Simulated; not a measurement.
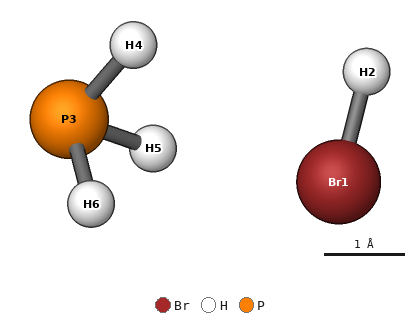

The structure (ball-and-stick view, seen at a tilt; atoms are numbered from 1 in the order of the input). Bond lengths as drawn: Br–H 1.43 Å and H–P 1.42 Å.

**PH$_{4}$Br: a changed input and its effect**

System: PH$_{4}$Br.
Method of run 1: RKS B3LYP-D4/def2-TZVPD.

Text and figures count atoms from 1; the logs count them from 0 in places.

### The input, run 1
```yaml
crystal:
  periodic: [false, false, false]
  atoms:
    - { symbol: Br, position_ang: [0.073273, -0.122314, -1.690482] }
    - { symbol: H, position_ang: [-0.804435, 0.995646, -1.809497] }
    - { symbol: P, position_ang: [-0.083768, 0.142134, 1.950551] }
    - { symbol: H, position_ang: [-0.263356, 1.255893, 1.090495] }
    - { symbol: H, position_ang: [-0.961729, -0.685537, 1.204532] }
    - { symbol: H, position_ang: [1.070064, -0.313893, 1.262776] }
basis:
  gaussian: { orbitals: def2-TZVPD }
hamiltonian:
  xc: { name: B3LYP }
  dispersion: d4
output:
  forces: true
```

Command:
```bash
dft run input.yaml --threads 1 --pin off --max-ram 2560MiB --backend cpu --events-out ev --progress --plain --runs-dir out
```

Hardware: 1 thread of Arm Neoverse V2, 24 GiB of memory available, shared host.

### Output (run 1)
```
Engine: dft, aarch64-unknown-linux-gnu
Functional definition: B3LYP
  parameter a0 = 0.2
  parameter ax = 0.72
  parameter ac = 0.81
  exchange = (1 - a0 - ax)*slater_x + ax*b88_x + a0*exact_x
  correlation = (1 - ac)*vwn_rpa_c + ac*lyp_c
938 factors; their error is unknown
mean field evaluation 1: about -79400.8071 eV, gradient 1.5e1 eV
mean field evaluation 2: about -79401.1562 eV, gradient 1.1e1 eV
mean field evaluation 4: about -79401.4984 eV, gradient 3.7e-1 eV
mean field evaluation 8: about -79401.7689 eV, gradient 3.3e-1 eV
mean field evaluation 16: about -79401.7690 eV, gradient 3.4e-5 eV
mean field -79401.76895460 eV, -2917.9611886296 hartree, gradient 3.4e-5 eV, S^2 0.000000; 0 other end points of the search recorded, 0 dependent functions left out
the calculation of the forces begins
reference -79401.76921495 eV, -2917.9611981972 hartree; 27, 27 occupied and 109, 109 virtual orbitals, 938 factors
Total energy: -79401.90438619 eV, -2917.9661656488 hartree
Atom 0 at     0.073273    -0.122314    -1.690482 Å, force    -0.011409     0.006042    -0.387161 eV/Å
Atom 1 at    -0.804435     0.995646    -1.809497 Å, force     0.026238    -0.036609     0.000157 eV/Å
Atom 2 at    -0.083768     0.142134     1.950551 Å, force    -0.015094     0.000025     0.249709 eV/Å
Atom 3 at    -0.263356     1.255893     1.090495 Å, force     0.015123    -0.031967     0.048204 eV/Å
Atom 4 at    -0.961729    -0.685537     1.204532 Å, force     0.031361     0.033379     0.046735 eV/Å
Atom 5 at     1.070064    -0.313893     1.262776 Å, force    -0.046219     0.029129     0.042356 eV/Å
Dipole moment:    -0.094726     0.114832    -0.153793 e Å
```

For run 2 the input was changed thus:
```diff
-    - { symbol: Br, position_ang: [0.073273, -0.122314, -1.690482] }
-    - { symbol: H, position_ang: [-0.804435, 0.995646, -1.809497] }
+    - { symbol: Br, position_ang: [0.093515, -0.156401, -2.159811] }
+    - { symbol: H, position_ang: [0.032755, -0.052801, -0.738564] }
```

Predict how the results change.

With the same method and basis, run 2 lies 3.0 kcal/mol lower. The largest force goes from 0.387 to 0.179 eV/Å.

### Output (run 2)
```
Engine: dft, aarch64-unknown-linux-gnu
Functional definition: B3LYP
  parameter a0 = 0.2
  parameter ax = 0.72
  parameter ac = 0.81
  exchange = (1 - a0 - ax)*slater_x + ax*b88_x + a0*exact_x
  correlation = (1 - ac)*vwn_rpa_c + ac*lyp_c
938 factors; their error is unknown
mean field evaluation 1: about -79401.0690 eV, gradient 1.4e1 eV
mean field evaluation 2: about -79401.3922 eV, gradient 1.0e1 eV
mean field evaluation 4: about -79401.6422 eV, gradient 2.4e-1 eV
mean field evaluation 8: about -79401.9120 eV, gradient 3.4e-1 eV
mean field evaluation 16: about -79401.9120 eV, gradient 2.2e-5 eV
mean field -79401.91204461 eV, -2917.9664470903 hartree, gradient 2.2e-5 eV, S^2 0.000000; 0 other end points of the search recorded, 0 dependent functions left out
the calculation of the forces begins
reference -79401.91229704 eV, -2917.9664563670 hartree; 27, 27 occupied and 109, 109 virtual orbitals, 938 factors
Total energy: -79402.03522021 eV, -2917.9709737103 hartree
Atom 0 at     0.093515    -0.156401    -2.159811 Å, force     0.007655    -0.013064    -0.178551 eV/Å
Atom 1 at     0.032755    -0.052801    -0.738564 Å, force    -0.003242     0.005302     0.073549 eV/Å
Atom 2 at    -0.083768     0.142134     1.950551 Å, force    -0.003373     0.001908     0.040302 eV/Å
Atom 3 at    -0.263356     1.255893     1.090495 Å, force    -0.003074     0.020463     0.019990 eV/Å
Atom 4 at    -0.961729    -0.685537     1.204532 Å, force    -0.015830    -0.010881     0.022392 eV/Å
Atom 5 at     1.070064    -0.313893     1.262776 Å, force     0.017863    -0.003728     0.022318 eV/Å
Dipole moment:    -0.008547     0.014134     0.196453 e Å
```

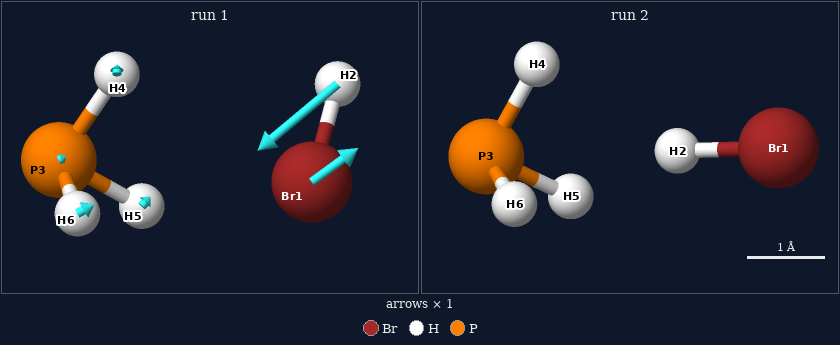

The two input geometries at one scale (ball-and-stick view, seen at a tilt). The teal arrows on the first give the shifts of the atoms after the best rigid fit, at true length. The largest move after the best rigid fit is that of H2, 1.37 Å. Largest moves by element: H 1.37 Å, Br 0.76 Å, P 0.11 Å.

### The two runs side by side

```csv
quantity,run 1,run 2
outcome,converged,converged
total energy (hartree),−2917.966166,−2917.970974
largest force (eV/Å),0.387,0.179
basis functions,136,136
wall time (shared host),4.4 s,4.3 s
```
